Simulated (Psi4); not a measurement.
# Run report: NF₃, excited-state calculation

The run: excited-state calculation of NF₃, SMILES FN(F)F. Method and program: TDA (CAM-B3LYP)/def2-TZVPD, RKS (Psi4 1.11).

The geometry comes from this level: GFN2-xTB.

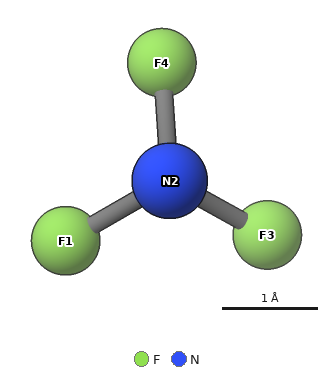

**Figure 1.** The structure as given in the input (ball-and-stick view, seen on its broad side; atoms are numbered from 1 in the order of the input). Bond lengths as drawn: F–N 1.36 Å.

### Input (job.py)
```python
import psi4

psi4.set_memory(1600000000)
psi4.set_num_threads(1)
psi4.set_output_file('f3n.out', False)

mol = psi4.geometry("""
0 1
F      1.17739386    -0.00105825     2.02291402
N      0.64496353    -0.13537998    -0.48573520
F     -1.20150677    -1.91671141    -0.60114078
F     -0.62085062     2.05316854    -0.93603804
units au
symmetry c1
""")

psi4.set_options({
    'basis': 'def2-TZVPD',
    'reference': 'rks',
    'puream': True,
    'scf_type': 'df',
    'dft_radial_points': 99,
    'dft_spherical_points': 590,
    'save_jk': True,
})

from psi4.driver.procrouting.response.scf_response import tdscf_excitations
result, w = psi4.energy('cam-b3lyp', molecule=mol, return_wfn=True)
states = tdscf_excitations(w, states=5, tda=True)
for k, s in enumerate(states, 1):
    print(f"root {k}: {s['EXCITATION ENERGY'] * 27.211386:.4f} eV  f = {s['OSCILLATOR STRENGTH (LEN)']:.4f}  {s['SYMMETRY']}")
print(f'total energy {result:.8f} hartree = {result * 27.211386:.5f} eV')
```

Launch command:
```bash
python job.py
```

### What the program printed
```
Psi4 1.11 release

   => Loading Basis Set <=

    Name: DEF2-TZVPD
    Role: ORBITAL
    Keyword: BASIS

         ---------------------------------------------------------
                                   SCF
                              RKS Reference
                        1 Threads,   1525 MiB Core
         ---------------------------------------------------------

  ==> Geometry <==

    Molecular point group: c1
    Full point group: C1

    Geometry (in Bohr), charge = 0, multiplicity = 1:

       Center              X                  Y                   Z               Mass
    ------------   -----------------  -----------------  -----------------  -----------------
         F            1.222772494087    -0.010588432958     1.988738444361    18.998403162730
         N            0.690342164087    -0.144910162958    -0.519910775639    14.003074004430
         F           -1.156128135913    -1.926241592958    -0.635316355639    18.998403162730
         F           -0.575471985913     2.043638357042    -0.970213615639    18.998403162730

  Running in c1 symmetry.

  Rotational constants: A =      0.35972  B =      0.35957  C =      0.19547 [cm^-1]
  Rotational constants: A =  10784.19364  B =  10779.73082  C =   5859.90056 [MHz]
  Nuclear repulsion =  133.948493366805536

  Charge       = 0
  Multiplicity = 1
  Electrons    = 34
  Nalpha       = 17
  Nbeta        = 17

  ==> Algorithm <==

  SCF Algorithm Type is DF.
  DIIS enabled.
  MOM disabled.
  Fractional occupation disabled.
  Guess Type is SAD.
  Energy threshold   = 1.00e-06
  Density threshold  = 1.00e-06
  Integral threshold = 1.00e-12

  ==> Primary Basis <==

  Basis Set: DEF2-TZVPD
    Blend: DEF2-TZVPD
    Number of shells: 55
    Number of basis functions: 157
    Number of Cartesian functions: 181
    Spherical Harmonics?: true
    Max angular momentum: 3

  ==> DFT Potential <==

   => LibXC <=

    Version 7.1.2

   => Composite Functional: CAM-B3LYP <=

    CAM-B3LYP Hyb-GGA Exchange-Correlation Functional

    Deriv               =              1
    GGA                 =           TRUE
    Meta                =          FALSE

    Exchange Hybrid     =           TRUE
    MP2 Hybrid          =          FALSE

   => Exchange Functionals <=

    0.3500         Becke 88 [omega = 0.3300]
    0.4600   Short-range recipe for B88 functional - erf [omega = 0.3300]

   => Exact (HF) Exchange <=

    0.4600            HF,LR [omega = 0.3300]
    0.1900               HF

   => Correlation Functionals <=

    0.1900   Vosko, Wilk & Nusair (VWN5)
    0.8100   Lee, Yang & Parr

   => LibXC Density Thresholds  <==

    XC_HYB_GGA_XC_CAM_B3LYP:  1.00E-14

   => Molecular Quadrature <=

    Radial Scheme          =       TREUTLER
    Pruning Scheme         =           NONE
    Nuclear Scheme         =       TREUTLER

    Blocking Scheme        =         OCTREE
    BS radius alpha        =              1
    Pruning alpha          =              1
    Radial Points          =             99
    Spherical Points       =            590
    Total Points           =         228861
    Total Blocks           =           1747
    Max Points             =            256
    Max Functions          =            153
    Weights Tolerance      =       1.00E-15

   => Loading Basis Set <=

    Name: (DEF2-TZVPD AUX)
    Role: JKFIT
    Keyword: DF_BASIS_SCF

  ==> Integral Setup <==

  DFHelper Memory: AOs need 0.174 GiB; user supplied 0.259 GiB.
  SCF_SUBTYPE=INCORE selected. In-core MEM_DF algorithm will be used.
  Using in-core AOs.

  ==> MemDFJK: Density-Fitted J/K Matrices <==

    J tasked:                   Yes
    K tasked:                   Yes
    wK tasked:                  Yes
    Omega:                3.300E-01
    Memory [MiB]:               264
    Algorithm:                 Core
    Schwarz Cutoff:           1E-12
    Mask sparsity (%):       0.7789
    Fitting Condition:        1E-10

   => Auxiliary Basis Set <=

  Basis Set: (DEF2-TZVPD AUX)
    Blend: DEF2-UNIVERSAL-JKFIT
    Number of shells: 100
    Number of basis functions: 308
    Number of Cartesian functions: 372
    Spherical Harmonics?: true
    Max angular momentum: 4

  Cached 100.0% of DFT collocation blocks in 0.859 [GiB].

  Minimum eigenvalue in the overlap matrix is 4.3225711235E-04.
  Reciprocal condition number of the overlap matrix is 5.1884268683E-05.
    Using symmetric orthogonalization.

  ==> Pre-Iterations <==

  SCF Guess: Superposition of Atomic Densities via on-the-fly atomic UHF (no occupation information).

   -------------------------
    Irrep   Nso     Nmo
   -------------------------
     A        157     157
   -------------------------
    Total     157     157
   -------------------------

  ==> Iterations <==

                           Total Energy        Delta E     RMS |[F,P]|

   @DF-RKS iter SAD:  -353.79901572289208   -3.53799e+02   0.00000e+00
   @DF-RKS iter   1:  -354.06763959242852   -2.68624e-01   3.56363e-03 DIIS/ADIIS
   @DF-RKS iter   2:  -353.97242866367395    9.52109e-02   5.23177e-03 DIIS/ADIIS
   @DF-RKS iter   3:  -354.16088281032285   -1.88454e-01   3.21979e-04 DIIS/ADIIS
   @DF-RKS iter   4:  -354.16168307512908   -8.00265e-04   5.48994e-05 DIIS
   @DF-RKS iter   5:  -354.16171610985924   -3.30347e-05   6.20795e-06 DIIS
   @DF-RKS iter   6:  -354.16171704345078   -9.33592e-07   1.45697e-06 DIIS
   @DF-RKS iter   7:  -354.16171708718917   -4.37384e-08   5.13683e-07 DIIS
  Energy and wave function converged.

  ==> Post-Iterations <==

   Electrons on quadrature grid:
      Ntotal   =   33.9999998575 ; deviation = -1.425e-07

    Orbital Energies [Eh]
    ---------------------

    Doubly Occupied:

       1A    -24.844174     2A    -24.844158     3A    -24.844084
       4A    -14.698023     5A     -1.480060     6A     -1.345977
       7A     -1.345925     8A     -0.917703     9A     -0.724918
      10A     -0.724894    11A     -0.679604    12A     -0.584448
      13A     -0.584419    14A     -0.539411    15A     -0.539382
      16A     -0.523314    17A     -0.431601

    Virtual:

      18A      0.041465    19A      0.055031    20A      0.055059
      21A      0.075221    22A      0.096513    23A      0.099156
      24A      0.099191    25A      0.139623    26A      0.139629
      27A      0.147906    28A      0.147910    29A      0.173351
      30A      0.204584    31A      0.252868    32A      0.299435
      33A      0.299455    34A      0.398447    35A      0.398461
      36A      0.400115    37A      0.442139    38A      0.442145
      39A      0.486497    40A      0.503021    41A      0.520673
      42A      0.520697    43A      0.543272    44A      0.579900
      45A      0.579926    46A      0.624503    47A      0.624508
      48A      0.650724    49A      0.675583    50A      0.675589
      51A      0.690325    52A      0.691140    53A      0.738728
      54A      0.738784    55A      0.805569    56A      0.839087
      57A      0.839127    58A      1.007669    59A      1.008410
      60A      1.008426    61A      1.078605    62A      1.078621
      63A      1.153190    64A      1.228528    65A      1.228544
      66A      1.254235    67A      1.344525    68A      1.418687
      69A      1.418707    70A      1.436093    71A      1.442195
      72A      1.442213    73A      1.636539    74A      1.636590
      75A      2.127671    76A      2.191634    77A      2.231644
      78A      2.231692    79A      2.240167    80A      2.275876
      81A      2.275937    82A      2.294801    83A      2.347026
      84A      2.347047    85A      2.449309    86A      2.479885
      87A      2.479987    88A      2.676192    89A      2.676251
      90A      2.756210    91A      3.047308    92A      3.183074
      93A      3.183152    94A      3.462314    95A      3.488686
      96A      3.488744    97A      3.540920    98A      3.540994
      99A      3.615086   100A      3.793191   101A      4.002117
     102A      4.002481   103A      4.030549   104A      4.199395
     105A      4.199479   106A      4.281667   107A      4.296396
     108A      4.296517   109A      4.378344   110A      4.813755
     111A      4.879505   112A      4.879665   113A      4.981986
     114A      4.982027   115A      5.715271   116A      5.715367
     117A      5.995234   118A      6.873311   119A      6.873340
     120A      6.875945   121A      6.881689   122A      6.881701
     123A      6.889702   124A      6.889710   125A      6.893920
     126A      6.899581   127A      7.027122   128A      7.027149
     129A      7.066685   130A      7.215171   131A      7.244624
     132A      7.244806   133A      7.449908   134A      7.450088
     135A      7.466489   136A      7.825299   137A      7.825553
     138A      7.934659   139A      8.456759   140A      8.456793
     141A      8.477550   142A      8.499079   143A      8.534477
     144A      8.534541   145A      8.677190   146A      8.706017
     147A      8.706032   148A      8.873279   149A      8.979111
     150A      8.979240   151A      9.487381   152A      9.575072
     153A      9.575144   154A     31.830783   155A     57.421209
     156A     57.421464   157A     57.467824

    Final Occupation by Irrep:
              A
    DOCC [    17 ]
    NA   [    17 ]
    NB   [    17 ]

  @DF-RKS Final Energy:  -354.16171708718917

   => Energetics <=

    Nuclear Repulsion Energy =            133.9484933668055362
    One-Electron Energy =                -757.3980283077900140
    Two-Electron Energy =                 297.6439470761507664
    DFT Exchange-Correlation Energy =     -28.3561292223555128
    Empirical Dispersion Energy =           0.0000000000000000
    VV10 Nonlocal Energy =                  0.0000000000000000
    Total Energy =                       -354.1617170871891744

Computation Completed

Properties will be evaluated at   0.000000,   0.000000,   0.000000 [a0]

Properties computed using the SCF density matrix

 Multipole Moments:

 ------------------------------------------------------------------------------------
     Multipole            Electronic (a.u.)      Nuclear  (a.u.)        Total (a.u.)
 ------------------------------------------------------------------------------------

 L = 1.  Multiply by 2.5417464519 to convert [e a0] to [Debye]
 Dipole X            :         -0.2101962            0.2529465            0.0427503
 Dipole Y            :          0.0441885           -0.0530962           -0.0089077
 Dipole Z            :          0.1584552           -0.1904992           -0.0320439
 Magnitude           :                                                    0.0541641

 ------------------------------------------------------------------------------------

	total time  =          7 seconds =       0.12 minutes

******************************************************************************************
**********                               WARNING                                **********
**********       The names of excited state variables changed between 1.5       **********
**********     and 1.6. For a quick solution, remove the symmetry specifier     **********
**********   from the variable name. For full details, see 'Notes on Psivars'   **********
**********                        in the documentation.                         **********
******************************************************************************************

         ---------------------------------------------------------
                         TDSCF excitation energies
         ---------------------------------------------------------

  ==> Options <==

     Residual threshold  : 1.0000e-04
     Initial guess       : denominators
     Reference           : RHF
     Solver type         : TDA (Davidson)

  ==> Requested Excitations <==

      5 singlet states with A symmetry

  ==> Seeking the lowest 5 singlet states with A symmetry

                         Generalized Davidson Solver

  ==> Options <==

    Max number of iterations        = 60
    Eigenvector tolerance           = 1.0000e-04
    Max number of expansion vectors = 1000

  => Iterations <=
                           Max[D[value]]     Max[|R|]   # vectors
  DavidsonSolver iter   1:   4.13872e-01  1.58698e-01     20
  DavidsonSolver iter   2:   1.92652e-02  4.81876e-02     25
  DavidsonSolver iter   3:   2.30035e-03  1.55712e-02     30
  DavidsonSolver iter   4:   7.66753e-04  1.81226e-02     35
  DavidsonSolver iter   5:   4.34893e-04  1.37666e-02     40
  DavidsonSolver iter   6:   3.82435e-04  1.31114e-02     45
  DavidsonSolver iter   7:   3.09481e-04  9.18679e-03     50
  DavidsonSolver iter   8:   7.71182e-05  3.80649e-03     53
  DavidsonSolver iter   9:   8.21822e-06  1.12639e-03     54
  DavidsonSolver iter  10:   3.45738e-06  2.06933e-03     55
  DavidsonSolver iter  11:   1.13355e-02  5.53230e-02     56
  DavidsonSolver iter  12:   2.02711e-03  2.01212e-02     57
  DavidsonSolver iter  13:   1.88966e-04  7.13213e-03     58
  DavidsonSolver iter  14:   2.05043e-05  1.85141e-03     59
  DavidsonSolver iter  15:   1.96462e-06  6.02283e-04     60
  DavidsonSolver iter  16:   3.39628e-07  4.28117e-04     61
  DavidsonSolver iter  17:   1.96743e-07  4.10329e-04     62
  DavidsonSolver iter  18:   5.00506e-08  1.45762e-04     63
  DavidsonSolver iter  19:   4.85987e-09  7.21342e-05     64      Converged

******************************************************************************************
**********                               WARNING                                **********
**********  Length-gauge rotatory strengths are **NOT** gauge-origin invariant  **********
******************************************************************************************

                                    Excitation Energy         Total Energy        Oscillator Strength             Rotatory Strength
     #   Sym: GS->ES (Trans)        au              eV              au          au (length)    au (velocity)    au (length)    au (velocity)
    ---- -------------------- --------------- --------------- --------------- --------------- --------------- --------------- ---------------
     1        A->A (1 A)       0.30547         8.31239        -353.85624       0.0149          0.0207          0.0000          0.0000
     2        A->A (1 A)       0.33228         9.04176        -353.82944       0.0595          0.0009          0.0000          0.0000
     3        A->A (1 A)       0.33233         9.04329        -353.82938       0.0595          0.0009         -0.0000         -0.0000
     4        A->A (1 A)       0.37190         10.11983       -353.78982       0.0011          0.0000         -0.0000          0.0000
     5        A->A (1 A)       0.39096         10.63860       -353.77076       0.0000          0.0000         -0.0000         -0.0000

Contributing excitations
Only contributions with abs(coeff) > 1.00e-01 will be printed:

Excited State    1 (1 A):   0.30547 au   149.16 nm f = 0.0149
  Sums of squares: Xssq =  1.000000e+00
     17a  ->  18a    -0.639306 (40.871%)
     17a  ->  21a    -0.719063 (51.705%)
     17a  ->  22a    -0.199759 ( 3.990%)
     17a  ->  29a    -0.123724 ( 1.531%)

Excited State    2 (1 A):   0.33228 au   137.12 nm f = 0.0595
  Sums of squares: Xssq =  1.000000e+00
     15a  ->  18a     0.149313 ( 2.229%)
     15a  ->  21a     0.137735 ( 1.897%)
     17a  ->  19a    -0.838787 (70.356%)
     17a  ->  23a    -0.447785 (20.051%)

Excited State    3 (1 A):   0.33233 au   137.10 nm f = 0.0595
  Sums of squares: Xssq =  1.000000e+00
     14a  ->  18a    -0.149400 ( 2.232%)
     14a  ->  21a    -0.137769 ( 1.898%)
     17a  ->  20a     0.838540 (70.315%)
     17a  ->  24a     0.448154 (20.084%)

Excited State    4 (1 A):   0.37190 au   122.52 nm f = 0.0011
  Sums of squares: Xssq =  1.000000e+00
     17a  ->  18a    -0.709025 (50.272%)
     17a  ->  21a     0.675517 (45.632%)

Excited State    5 (1 A):   0.39096 au   116.54 nm f = 0.0000
  Sums of squares: Xssq =  1.000000e+00
     12a  ->  19a     0.122135 ( 1.492%)
     13a  ->  20a    -0.122241 ( 1.494%)
     14a  ->  19a    -0.139664 ( 1.951%)
     15a  ->  20a     0.139328 ( 1.941%)
     16a  ->  18a     0.632977 (40.066%)
     16a  ->  21a     0.640977 (41.085%)
     16a  ->  22a     0.231368 ( 5.353%)
     16a  ->  29a     0.130317 ( 1.698%)

******************************************************************************************
**********                               WARNING                                **********
**********       The names of excited state variables changed between 1.5       **********
**********     and 1.6. For a quick solution, remove the symmetry specifier     **********
**********   from the variable name. For full details, see 'Notes on Psivars'   **********
**********                        in the documentation.                         **********
******************************************************************************************
```

### Standard output
```
root 1: 8.3124 eV  f = 0.0149  A
root 2: 9.0418 eV  f = 0.0595  A
root 3: 9.0433 eV  f = 0.0595  A
root 4: 10.1198 eV  f = 0.0011  A
root 5: 10.6386 eV  f = 0.0000  A
total energy -354.16171709 hartree = -9637.23119 eV
```

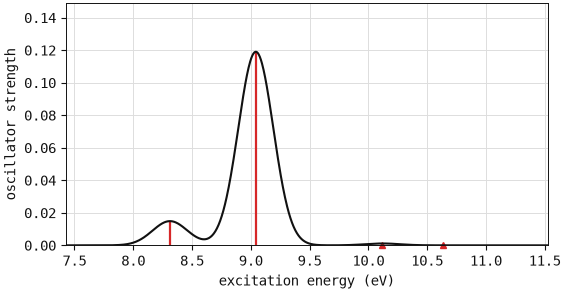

**Figure 2.** Computed excitations as sticks (degenerate states added up, dark ones marked on the axis), with a Gaussian envelope of 0.35 eV full width at half maximum, scaled to the tallest. Of the 5 states the lowest lies at 8.31 eV (f = 0.015); the strongest line is at 9.04 eV, or 137 nm (f = 0.119, summed over 2 states that lie within 0.004 eV).

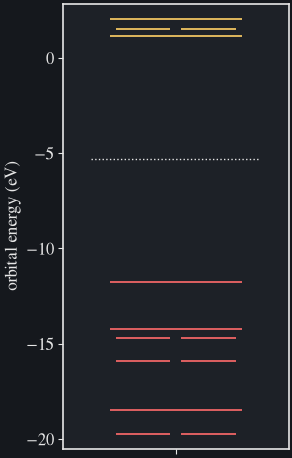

**Figure 3.** Orbital energies near the frontier; the dotted line parts filled from empty levels, and levels within 0.02 eV of each other stand side by side. Highest filled −11.74 eV, lowest empty 1.13 eV, 12.87 eV apart.

### Results in brief

- outcome: converged
- total energy: −354.161717 hartree
- basis functions: 157
- HOMO: −11.74 eV
- LUMO: 1.13 eV
- dipole moment: 0.14 D
- lowest excitation: 8.31 eV
- hardware: 1 thread of AMD EPYC (Zen 5), 64 GiB of memory available, shared host
- wall time: 68 s
- peak memory: 1.3 GiB
